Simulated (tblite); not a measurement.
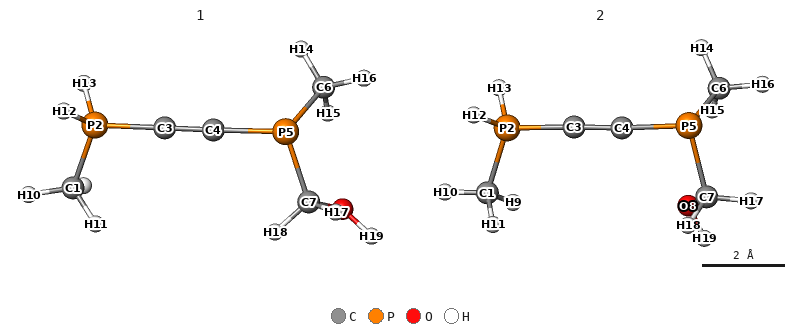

Two geometries of C5H11OP2 (charge +1), drawn at one scale. One is the start of a relaxation, the other its converged end. The picture is a ball-and-stick view, seen at a tilt.

The calculation used tblite 0.8.0, GFN2-xTB geometry optimisation, gas phase. 

Q: Which one is relaxed?

A: Structure 2 is the relaxed one. H19 moves most after the best rigid fit: 1.78 Å. By element the largest moves are H 1.78 Å, O 1.35 Å, P 0.41 Å, C 0.38 Å. Some distances before and after: C4–P5 1.814 → 1.766 Å, P5–C7 1.835 → 1.877 Å, P2–C3 1.763 → 1.722 Å, C6–H15 1.128 → 1.088 Å. Bond angles that change, for instance: C4–P5–C6 110.4° → 96.7°, C4–P5–C7 107.5° → 95.3°, C6–P5–C7 108.2° → 99.5°. Groups turn about P5–C7 by about 50°, C1–P2 by about 25°. The energy falls by 21.3 kcal/mol in 143 geometry steps.

Timing: the GFN2-xTB geometry optimisation behind this (19 atoms in its input) took 1.2 s on one thread of Arm Neoverse V1, with a peak memory of 0.18 GiB. The host was shared, so the time is rough.
